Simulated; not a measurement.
A series of calculations on CH$_{9}$NSi

### Relaxation

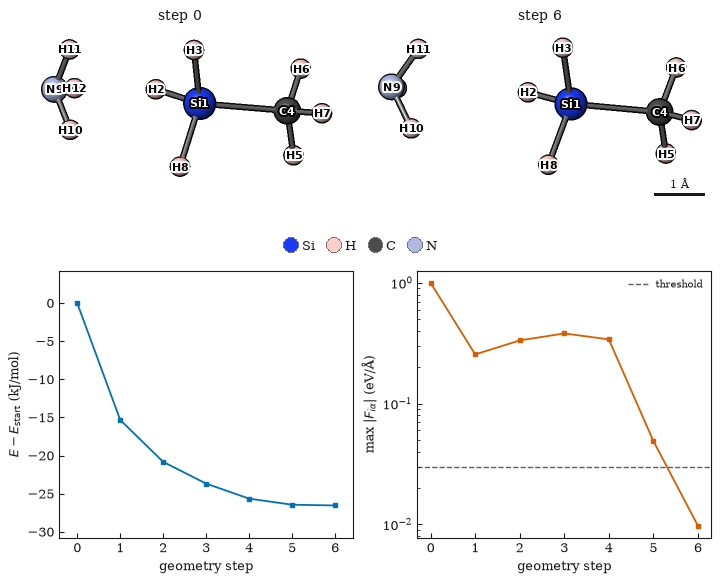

First and last geometry of a relaxation of CH9NSi, with the history of the run. A ball-and-stick model, seen at a tilt.

The run was meant to prepare an end point of a later path (reaction) calculation, from a guessed geometry; whether the relaxed structure still is that end point isn't judged here.

Method: RHF/def2-SVP. Set-up: no spin polarisation; force threshold 0.03 eV/Å; at most 50 steps.

Read the history and describe the run.

Answer. It converged. The atom that moves furthest after the best rigid fit is H12 (0.78 Å). By element the largest moves are H 0.78 Å, N 0.52 Å, Si 0.26 Å, C 0.25 Å. Near-neighbour distances that change, for instance: N9–H12 1.024 → 1.005 Å, Si1–H2 1.468 → 1.484 Å, Si1–H3 1.479 → 1.484 Å. The energy falls by 26.5 kJ/mol in 6 geometry steps. Largest force component: 1 eV/Å at the start, 0.0098 eV/Å at the end.

```json
{"step": "0", "E − E(0), kJ/mol": "0.00", "largest force component, eV/Å": "0.9991"}
{"step": "1", "E − E(0), kJ/mol": "-15.32", "largest force component, eV/Å": "0.2555"}
{"step": "2", "E − E(0), kJ/mol": "-20.82", "largest force component, eV/Å": "0.3336"}
{"step": "3", "E − E(0), kJ/mol": "-23.67", "largest force component, eV/Å": "0.3810"}
{"step": "4", "E − E(0), kJ/mol": "-25.64", "largest force component, eV/Å": "0.3404"}
{"step": "5", "E − E(0), kJ/mol": "-26.44", "largest force component, eV/Å": "0.0491"}
{"step": "6", "E − E(0), kJ/mol": "-26.54", "largest force component, eV/Å": "0.0098"}
```

Limits of the set-up: Hartree-Fock leaves out electron correlation.

### Relaxation

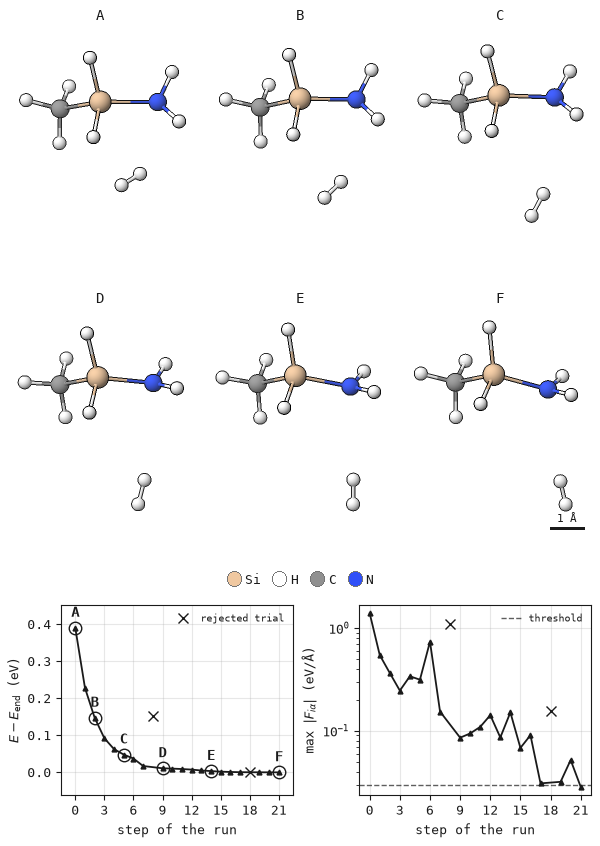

Frames of a relaxation of CH9NSi, marked on the history of the run. A ball-and-stick model, seen at a tilt.

The run was meant to prepare an end point of a later path (reaction) calculation, from a guessed geometry; whether the relaxed structure still is that end point isn't judged here.

Theory: RHF/def2-SVP. Settings: no spin polarisation; force threshold 0.03 eV/Å; at most 50 steps.

Question: Describe the path.

Answer: After 19 accepted moves (21 points after the start) the energy has fallen by 0.390 eV. The largest force component goes from 1.4 to 0.029 eV/Å. The line search rejected the trial steps at points 8, 18 of the run, counted from 0. The largest move after the best rigid fit is that of an H atom, 1.84 Å. By element the largest moves are H 1.84 Å, Si 0.39 Å, N 0.37 Å, C 0.33 Å. Near-neighbour distances that change, for instance: N–Si 1.786 → 1.733 Å, H–H 0.710 → 0.749 Å. Bond angles that change, for instance: H–Si–N 108.7° → 114.0°, C–Si–N 113.1° → 109.4°, Si–N–H 116.7° → 120.4°. Among other motions, groups turn about N–Si by about 40°. Cost: 37 s on 1 thread of Arm Neoverse V1, on a shared host, peak memory 0.15 GiB. From step 0 to 2: an H atom moves most (0.39 Å), energy −0.243 eV. From step 2 to 5: an H atom moves most (0.60 Å), energy −0.099 eV. From step 5 to 9: an H atom moves most (0.42 Å), energy −0.037 eV. From step 9 to 14: an H atom moves most (0.42 Å), energy −0.008 eV. From step 14 to 21: an H atom moves most (0.35 Å), energy −0.003 eV.

```csv
step,"E − E(0), eV","largest force component, eV/Å",note
0,0.0000,1.3884,
1,-0.1623,0.5455,
2,-0.2429,0.3650,
3,-0.2982,0.2462,
4,-0.3277,0.3394,
5,-0.3423,0.3144,
6,-0.3529,0.7370,
7,-0.3732,0.1539,
8,-0.2389,1.0977,rejected
9,-0.3793,0.0857,
10,-0.3802,0.0943,
11,-0.3813,0.1092,
12,-0.3829,0.1419,
13,-0.3853,0.0861,
14,-0.3869,0.1510,
15,-0.3884,0.0682,
16,-0.3893,0.0906,
17,-0.3899,0.0308,
18,-0.3898,0.1569,rejected
19,-0.3902,0.0319,
20,-0.3903,0.0519,
21,-0.3903,0.0285,
```

Limits of the set-up: the start holds two separate molecules, 2.2 Å apart at their closest, whose relative position is a soft coordinate and is computed without a dispersion correction; Hartree-Fock leaves out electron correlation.

### Path

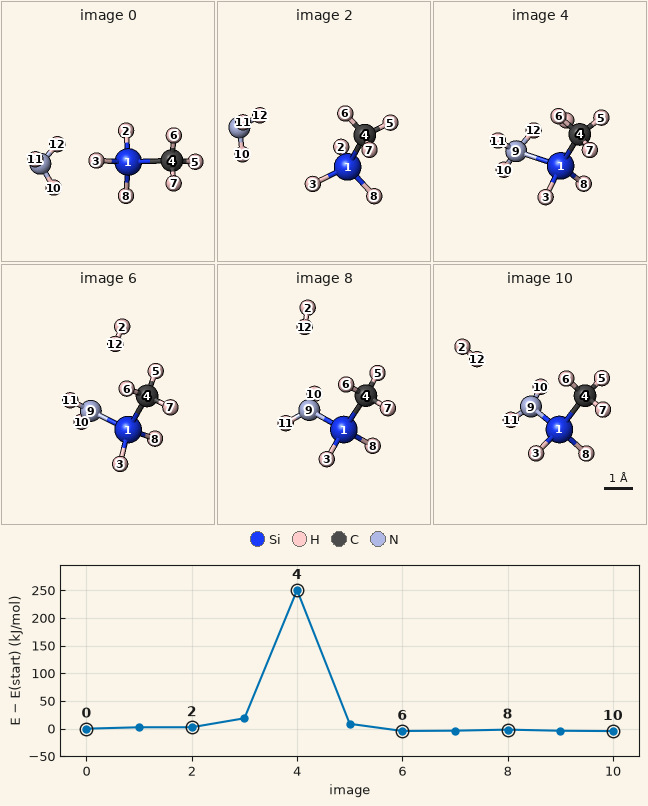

A search for the minimum-energy path of CH9NSi, made up at the start of CH$_{6}$Si and NH$_{3}$ by the nudged elastic band. Images are numbered from 0 (start) to 10 (end). A ball-and-stick model, seen at a tilt.

These are results of an electronic-structure code, RHF/def2-SVP, not measurements. Settings: 9 movable images; climbing image; force threshold 0.05 eV/Å; iteration limit 60; starting path through a guess of the saddle point.

**Describe the mechanism and the energy profile.**

The highest point, image 4, lies 250.5 kJ/mol above the start and 254.9 kJ/mol above the end; the end is at −4.4 kJ/mol relative to the start. The path has more than one stage, and so few images may leave a stage unresolved. Breaking: N9–H12 (1.01 → 1.14 at the top → 2.91 Å), Si1–H2 (1.48 → 2.18 at the top → 4.71 Å). Forming: H2–H12 (2.93 → 1.26 at the top → 0.75 Å), Si1–N9 (3.80 → 1.88 at the top → 1.73 Å). The band converged in 34 iterations. The largest component of the band force went from 9.7 to 0.042 eV/Å. The climbing image converged on the top of the path. Its vibrational analysis gives one imaginary mode (1289i cm⁻¹), as a transition state must have.

Limits of the set-up: the start holds two separate molecules, 2.9 Å apart at their closest, whose relative position is a soft coordinate and is computed without a dispersion correction; Hartree-Fock leaves out electron correlation.

The run took 7.2 min on 1 thread of Arm Neoverse V1 (shared host), peak memory 0.17 GiB.
